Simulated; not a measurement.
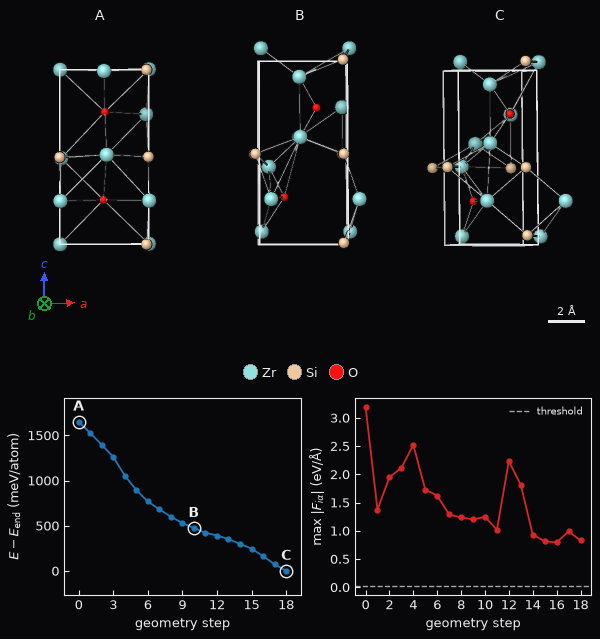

Frames of a relaxation of solid Zr₃SiO (a generated structure, set up in P1) (coarse preliminary run), marked on the history of the run. The picture is a ball-and-stick view of the cell of the calculation, seen along the b axis.

Theory: DFT PBE, scalar-relativistic, plane waves, PAW. (plane-wave cutoff 420 eV; k-point mesh 4 × 4 × 2; occupations gaussian; smearing width 0.2 eV; no spin polarisation; cell and atoms relaxed; force threshold 0.025 eV/Å; at most 60 steps)

**Describe the path.**

The run was cut off at its time limit before the relaxation converged, so the last structure is only a point on the way. A Zr atom moves most relative to the cell: 1.53 Å roughly along +a. Largest moves by element: Zr 1.53 Å, O 1.48 Å, Si 0.85 Å. The volume changes by −17.8 %, with a 4.947 → 4.434 Å (−10.4 %), b 4.906 → 4.773 Å (−2.7 %), c 9.728 → 9.714 Å (−0.1 %), α 89.0° → 90.3°, β 89.7° → 90.7°, γ 88.5° → 109.4°. Near-neighbour distances that change, for instance: O–Zr 3.396 → 6.064 Å, Si–Zr 5.487 → 2.990 Å, Si–Zr 5.525 → 3.156 Å, Si–Zr 5.446 → 3.093 Å. New near contacts form: Zr–Zr (3.54 → 2.88 Å), Zr–Zr (4.67 → 3.27 Å). Near contacts open: Zr–Zr (3.34 → 5.13 Å), Zr–Zr (3.48 → 5.41 Å). Bond angles that change, for instance: Zr–Si–Zr 177.3° → 108.5°, Zr–Si–Zr 173.9° → 107.4°, Zr–Si–Zr 93.8° → 148.4°. The space group stays P1 (No. 1). After 18 geometry steps the energy has fallen by 1652 meV per atom. The largest force component goes from 3.2 to 0.83 eV/Å. The pressure goes from 1.79 to 0.53 GPa. From step 0 to 10: an O atom moves most (1.28 Å), volume +7.0 %, energy −1178 meV per atom. From step 10 to 18: a Zr atom moves most (0.99 Å), volume −23.2 %, energy −475 meV per atom.

Time and hardware: the PBE cell relaxation behind this (10 atoms in its input) was stopped at its time limit after 9.6 min of wall time on one thread of Arm Neoverse V1, with a peak memory of 0.63 GiB. The command was `dft run input.yaml --threads 1 --pin off --max-ram 2560MiB --backend cpu --events-out ev --progress --plain --runs-dir out`. The host was shared with other jobs. The program was a development build.
